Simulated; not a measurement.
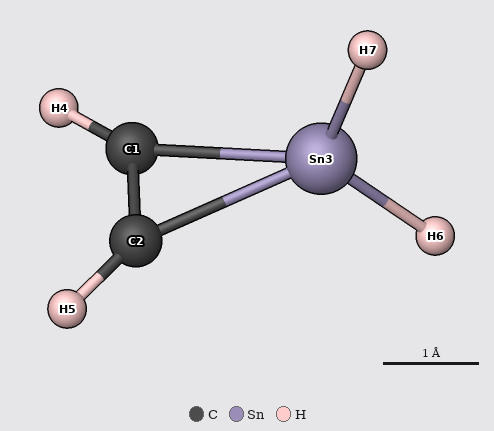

The input geometry (ball-and-stick view, seen at a tilt; atoms are numbered from 1 in the order of the input). Sticks mark near contacts. Bond lengths as drawn: C–C 1.34 Å, C–H 1.10 Å, C–Sn 2.14 Å and H–Sn 1.71 Å.

Geometry relaxation, with input and output: C2H4Sn

System: C2H4Sn, SMILES [CH]1=[CH][SnH2]1.
Method: RHF-MP2, frozen core/def2-SVPD.

Figures and captions count atoms from 1; the log counts them from 0 in places.

**Input**
```yaml
crystal:
  periodic: [false, false, false]
  atoms:
    - { symbol: C, position_ang: [-0.832504, -0.702517, -0.268315] }
    - { symbol: C, position_ang: [0.056952, -0.170358, -1.115175] }
    - { symbol: Sn, position_ang: [0.509096, 0.528491, 0.855653] }
    - { symbol: H, position_ang: [-1.696861, -1.382074, -0.35619] }
    - { symbol: H, position_ang: [0.242506, -0.221434, -2.201233] }
    - { symbol: H, position_ang: [0.000997, 2.099138, 1.313571] }
    - { symbol: H, position_ang: [1.781115, -0.219147, 1.72609] }
basis:
  gaussian: { orbitals: def2-SVPD }
hamiltonian:
  xc: hf
output:
  forces: true
correlation:
  method: mp2
relax:
  f_tol: 0.003
  max_steps: 120
```

Hardware: 1 thread of Arm Neoverse V2, 112 GiB of memory available, shared host.

Launched with:
```bash
dft run input.yaml --threads 1 --pin off --max-ram 2560MiB --backend cpu --events-out ev --progress --plain --runs-dir out
```

**Log**
```
The last accepted step is kept in [file] (removed where the run ends without a failure and the disk answers)
Engine: dft, aarch64-unknown-linux-gnu
Functional definition: HF
  exchange = exact_x
  correlation = 0
these checks for a lower state are left out or cut short: cluster_reference
1250 factors; integrals over basis functions are off by at most 1.9e-4 eV
mean field evaluation 1: about -7922.1805 eV, gradient 2.6e1 eV
mean field evaluation 2: about -7922.2499 eV, gradient 2.6e1 eV
mean field evaluation 4: about -7924.4267 eV, gradient 2.8e0 eV
mean field evaluation 8: about -7924.4636 eV, gradient 4.6e-4 eV
mean field -7924.46362170 eV, -291.2186667031 hartree, gradient 3.4e-6 eV, S^2 0.000000; 0 other end points of the search recorded, 0 dependent functions left out
6 core orbitals not correlated: weight in the atoms' cores, before any rotation towards them, 1.000 or more for the frozen orbitals, at most 0.000 for the correlated occupied ones
reference -7924.46362170 eV, -291.2186667031 hartree; 13, 13 occupied and 85, 85 virtual orbitals, 1250 factors
second order -10.96211826 eV of doubles, -0.00000000 eV of singles
the calculation of the forces begins
relax step   1: F+E_penalty+E_count = -7935.42573996 eV  Δ(F+E_penalty+E_count) = +0.000e0 eV  max|allowed force component| = 3.826e-1 eV/Å  Δτ_max = 0.0000 Å  (54 SCF iters, accepted)
these checks for a lower state are left out or cut short: starts, cluster_reference, orbital_swaps, neighbouring_geometries, increment
1250 factors; integrals over basis functions are off by at most 1.9e-4 eV
mean field evaluation 16: about -7924.4794 eV, gradient 3.6e-1 eV
mean field -7924.47982694 eV, -291.2192622347 hartree, gradient 8.9e-6 eV, S^2 0.000000; 0 other end points of the search recorded, 0 dependent functions left out
6 core orbitals not correlated: weight in the atoms' cores, before any rotation towards them, 1.000 or more for the frozen orbitals, at most 0.000 for the correlated occupied ones
reference -7924.47982694 eV, -291.2192622347 hartree; 13, 13 occupied and 85, 85 virtual orbitals, 1250 factors
second order -10.95475666 eV of doubles, -0.00000000 eV of singles
the calculation of the forces begins
relax step   2: F+E_penalty+E_count = -7935.43458360 eV  Δ(F+E_penalty+E_count) = -8.844e-3 eV  max|allowed force component| = 2.197e-1 eV/Å  Δτ_max = 0.0529 Å  (43 SCF iters, accepted)
these checks for a lower state are left out or cut short: starts, cluster_reference, orbital_swaps, neighbouring_geometries, increment
1250 factors; integrals over basis functions are off by at most 1.8e-4 eV
mean field -7924.48473672 eV, -291.2194426659 hartree, gradient 8.7e-6 eV, S^2 0.000000; 0 other end points of the search recorded, 0 dependent functions left out
6 core orbitals not correlated: weight in the atoms' cores, before any rotation towards them, 1.000 or more for the frozen orbitals, at most 0.000 for the correlated occupied ones
reference -7924.48473672 eV, -291.2194426659 hartree; 13, 13 occupied and 85, 85 virtual orbitals, 1250 factors
second order -10.95458012 eV of doubles, -0.00000000 eV of singles
the calculation of the forces begins
relax step   3: F+E_penalty+E_count = -7935.43931684 eV  Δ(F+E_penalty+E_count) = -4.733e-3 eV  max|allowed force component| = 4.830e-2 eV/Å  Δτ_max = 0.0231 Å  (44 SCF iters, accepted)
these checks for a lower state are left out or cut short: starts, cluster_reference, orbital_swaps, neighbouring_geometries, increment
1250 factors; integrals over basis functions are off by at most 1.8e-4 eV
mean field evaluation 32: about -7924.4095 eV, gradient 4.7e-1 eV
mean field -7924.48523140 eV, -291.2194608451 hartree, gradient 1.8e-6 eV, S^2 0.000000; 0 other end points of the search recorded, 0 dependent functions left out
6 core orbitals not correlated: weight in the atoms' cores, before any rotation towards them, 1.000 or more for the frozen orbitals, at most 0.000 for the correlated occupied ones
reference -7924.48523140 eV, -291.2194608451 hartree; 13, 13 occupied and 85, 85 virtual orbitals, 1250 factors
second order -10.95430208 eV of doubles, -0.00000000 eV of singles
the calculation of the forces begins
relax step   4: F+E_penalty+E_count = -7935.43953348 eV  Δ(F+E_penalty+E_count) = -2.166e-4 eV  max|allowed force component| = 2.465e-2 eV/Å  Δτ_max = 0.0037 Å  (37 SCF iters, accepted)
these checks for a lower state are left out or cut short: starts, cluster_reference, orbital_swaps, neighbouring_geometries, increment
1250 factors; integrals over basis functions are off by at most 1.8e-4 eV
mean field -7924.48589906 eV, -291.2194853809 hartree, gradient 1.8e-6 eV, S^2 0.000000; 0 other end points of the search recorded, 0 dependent functions left out
6 core orbitals not correlated: weight in the atoms' cores, before any rotation towards them, 1.000 or more for the frozen orbitals, at most 0.000 for the correlated occupied ones
reference -7924.48589906 eV, -291.2194853809 hartree; 13, 13 occupied and 85, 85 virtual orbitals, 1250 factors
second order -10.95371951 eV of doubles, -0.00000000 eV of singles
the calculation of the forces begins
relax step   5: F+E_penalty+E_count = -7935.43961857 eV  Δ(F+E_penalty+E_count) = -8.508e-5 eV  max|allowed force component| = 5.251e-3 eV/Å  Δτ_max = 0.0039 Å  (36 SCF iters, accepted)
these checks for a lower state are left out or cut short: starts, cluster_reference, orbital_swaps, neighbouring_geometries, increment
1250 factors; integrals over basis functions are off by at most 1.8e-4 eV
mean field -7924.48599254 eV, -291.2194888162 hartree, gradient 1.8e-6 eV, S^2 0.000000; 0 other end points of the search recorded, 0 dependent functions left out
6 core orbitals not correlated: weight in the atoms' cores, before any rotation towards them, 1.000 or more for the frozen orbitals, at most 0.000 for the correlated occupied ones
reference -7924.48599254 eV, -291.2194888162 hartree; 13, 13 occupied and 85, 85 virtual orbitals, 1250 factors
second order -10.95362594 eV of doubles, -0.00000000 eV of singles
the calculation of the forces begins
relax step   6: F+E_penalty+E_count = -7935.43961847 eV  Δ(F+E_penalty+E_count) = +9.199e-8 eV  max|allowed force component| = 2.303e-3 eV/Å  Δτ_max = 0.0011 Å  (35 SCF iters, rejected (line search))
these checks for a lower state are left out or cut short: starts, cluster_reference, orbital_swaps, neighbouring_geometries, increment
1250 factors; integrals over basis functions are off by at most 1.8e-4 eV
mean field -7924.48596186 eV, -291.2194876887 hartree, gradient 1.7e-6 eV, S^2 0.000000; 0 other end points of the search recorded, 0 dependent functions left out
6 core orbitals not correlated: weight in the atoms' cores, before any rotation towards them, 1.000 or more for the frozen orbitals, at most 0.000 for the correlated occupied ones
reference -7924.48596186 eV, -291.2194876887 hartree; 13, 13 occupied and 85, 85 virtual orbitals, 1250 factors
second order -10.95365961 eV of doubles, -0.00000000 eV of singles
the calculation of the forces begins
relax step   7: F+E_penalty+E_count = -7935.43962146 eV  Δ(F+E_penalty+E_count) = -2.897e-6 eV  max|allowed force component| = 9.667e-5 eV/Å  Δτ_max = 0.0005 Å  (36 SCF iters, accepted)
these checks for a lower state are left out or cut short: cluster_reference
1250 factors; integrals over basis functions are off by at most 1.8e-4 eV
mean field evaluation 64: about -7924.4103 eV, gradient 3.7e-1 eV
```

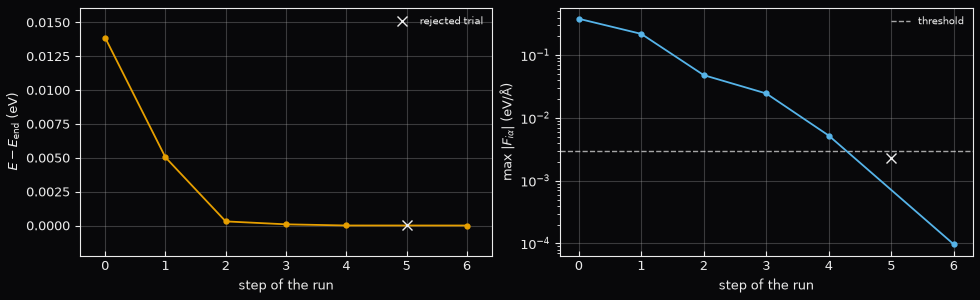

Progress of the relaxation, step by step (the first geometry is step 0 here and step 1 in the log).

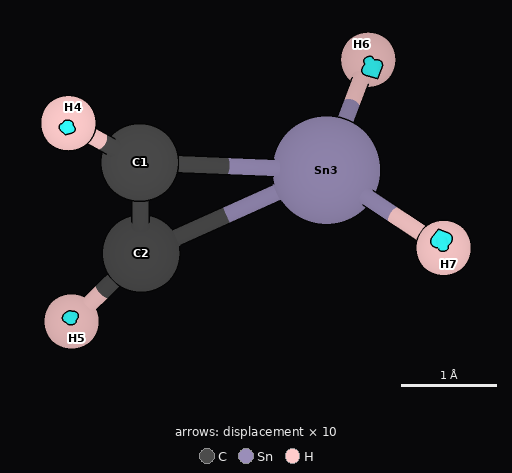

The starting structure with the displacements as teal arrows, magnified 10 times (ball-and-stick view, seen at a tilt). The two geometries are laid on each other by the best rigid fit. The largest moves after the best rigid fit, 0.031 Å, are those of H6 and H7. By element the largest moves are H 0.031 Å, Sn 0.007 Å, C 0.005 Å. Among the contacts that change: Sn3–H6 1.713 → 1.691 Å, C1–Sn3 2.140 → 2.130 Å, C1–H4 1.103 → 1.094 Å, C1–C2 1.338 → 1.344 Å. After 6 geometry steps the energy has fallen by 0.014 eV. Largest force component: 0.38 eV/Å at the start, under 0.0001 eV/Å at the end. The line search rejected the trial step at point 5 (counted from 0) and went back. (Atoms are counted from 1 in the order of the input.)

```
mean field -7924.48596186 eV, -291.2194876887 hartree, gradient 1.7e-6 eV, S^2 0.000000; 1 other end points of the search recorded, 0 dependent functions left out
6 core orbitals not correlated: weight in the atoms' cores, before any rotation towards them, 1.000 or more for the frozen orbitals, at most 0.000 for the correlated occupied ones
reference -7924.48596186 eV, -291.2194876887 hartree; 13, 13 occupied and 85, 85 virtual orbitals, 1250 factors
second order -10.95365961 eV of doubles, -0.00000000 eV of singles
the calculation of the forces begins
Total energy: -7935.43962146 eV, -291.6220272547 hartree
Atom 0 at    -0.832742    -0.701856    -0.263771 Å, force     0.000048     0.000085    -0.000081 eV/Å
Atom 1 at     0.060841    -0.167007    -1.113731 Å, force    -0.000038    -0.000003     0.000061 eV/Å
Atom 2 at     0.505294     0.524586     0.851702 Å, force    -0.000031    -0.000097    -0.000041 eV/Å
Atom 3 at    -1.686868    -1.376725    -0.369804 Å, force     0.000032    -0.000021    -0.000015 eV/Å
Atom 4 at     0.229453    -0.229732    -2.192554 Å, force    -0.000039    -0.000038     0.000025 eV/Å
Atom 5 at     0.021055     2.076254     1.319055 Å, force     0.000040     0.000019     0.000036 eV/Å
Atom 6 at     1.764268    -0.193421     1.723504 Å, force    -0.000013     0.000056     0.000014 eV/Å
Dipole moment:     0.028593     0.030777     0.049414 e Å
Checks for a lower state left out: cluster_reference
```

**Trajectory as extended XYZ (Å, eV, eV/Å), 7 frames, from step=1 to step=7**
```
7
Properties=species:S:1:pos:R:3:forces:R:3 step=1 energy=-7935.42574
C    -0.8325   -0.7025   -0.2683   -0.3685  -0.2405   0.2363
C     0.0570   -0.1704   -1.1152    0.2872   0.1532  -0.3826
Sn    0.5091    0.5285    0.8557    0.0314   0.0345   0.0624
H    -1.6969   -1.3821   -0.3562    0.2578   0.1941  -0.0216
H     0.2425   -0.2214   -2.2012   -0.0931  -0.0165   0.3093
H     0.0010    2.0991    1.3136    0.1262  -0.3021  -0.0598
H     1.7811   -0.2191    1.7261   -0.2411   0.1773  -0.1441
7
Properties=species:S:1:pos:R:3:forces:R:3 step=2 energy=-7935.43458
C    -0.8340   -0.7034   -0.2677   -0.1297  -0.0829   0.0948
C     0.0578   -0.1697   -1.1165    0.1129   0.0627  -0.1305
Sn    0.5044    0.5233    0.8487   -0.0869  -0.0937  -0.1471
H    -1.6917   -1.3792   -0.3618    0.0677   0.0474  -0.0275
H     0.2369   -0.2247   -2.1962   -0.0427  -0.0191   0.0748
H     0.0355    2.0606    1.3247   -0.0963   0.2197   0.0366
H     1.7524   -0.1749    1.7232    0.1749  -0.1340   0.0989
7
Properties=species:S:1:pos:R:3:forces:R:3 step=3 energy=-7935.43932
C    -0.8328   -0.7021   -0.2647   -0.0431  -0.0251   0.0437
C     0.0599   -0.1679   -1.1142    0.0483   0.0306  -0.0385
Sn    0.5055    0.5246    0.8509   -0.0090  -0.0096  -0.0128
H    -1.6887   -1.3767   -0.3620    0.0161   0.0081  -0.0232
H     0.2358   -0.2248   -2.1926   -0.0236  -0.0161   0.0127
H     0.0190    2.0745    1.3163   -0.0037   0.0183   0.0069
H     1.7625   -0.1955    1.7208    0.0150  -0.0061   0.0112
7
Properties=species:S:1:pos:R:3:forces:R:3 step=4 energy=-7935.43953
C    -0.8330   -0.7021   -0.2645   -0.0065  -0.0010   0.0246
C     0.0601   -0.1676   -1.1143    0.0230   0.0172   0.0003
Sn    0.5055    0.5247    0.8513   -0.0058  -0.0055  -0.0077
H    -1.6877   -1.3767   -0.3655   -0.0005  -0.0026  -0.0140
H     0.2330   -0.2271   -2.1925   -0.0117  -0.0095  -0.0048
H     0.0196    2.0760    1.3177    0.0018  -0.0006   0.0010
H     1.7639   -0.1951    1.7223   -0.0003   0.0021   0.0005
7
Properties=species:S:1:pos:R:3:forces:R:3 step=5 energy=-7935.43962
C    -0.8326   -0.7021   -0.2638    0.0032   0.0039   0.0005
C     0.0610   -0.1673   -1.1138   -0.0007   0.0022   0.0053
Sn    0.5054    0.5246    0.8516    0.0007  -0.0002   0.0013
H    -1.6871   -1.3765   -0.3694   -0.0022  -0.0030  -0.0015
H     0.2296   -0.2292   -2.1925   -0.0003  -0.0020  -0.0038
H     0.0206    2.0764    1.3188    0.0014  -0.0030  -0.0006
H     1.7643   -0.1938    1.7235   -0.0022   0.0020  -0.0012
7
Properties=species:S:1:pos:R:3:forces:R:3 step=6 energy=-7935.43962 accepted=F
C    -0.8331   -0.7013   -0.2638    0.0015  -0.0020   0.0000
C     0.0604   -0.1665   -1.1138    0.0018  -0.0023   0.0005
Sn    0.5053    0.5246    0.8517   -0.0012   0.0014   0.0000
H    -1.6865   -1.3772   -0.3698   -0.0011   0.0013   0.0002
H     0.2297   -0.2303   -2.1925   -0.0009   0.0017  -0.0003
H     0.0212    2.0763    1.3193    0.0002  -0.0001   0.0001
H     1.7642   -0.1935    1.7235   -0.0004   0.0000  -0.0005
7
Properties=species:S:1:pos:R:3:forces:R:3 step=7 energy=-7935.43962
C    -0.8327   -0.7019   -0.2638    0.0000   0.0001  -0.0001
C     0.0608   -0.1670   -1.1137    0.0000   0.0000   0.0001
Sn    0.5053    0.5246    0.8517    0.0000  -0.0001   0.0000
H    -1.6869   -1.3767   -0.3698    0.0000   0.0000   0.0000
H     0.2295   -0.2297   -2.1926    0.0000   0.0000   0.0000
H     0.0211    2.0763    1.3191    0.0000   0.0000   0.0000
H     1.7643   -0.1934    1.7235    0.0000   0.0001   0.0000
```

**Key numbers**

| quantity | value |
| --- | --- |
| outcome | converged |
| total energy | −7935.4396 eV |
| mean-field energy | −7924.4860 eV |
| largest force (length of the vector) at the end | under 0.001 eV/Å |
| wall time | 46 s |
| peak memory | 0.27 GiB |
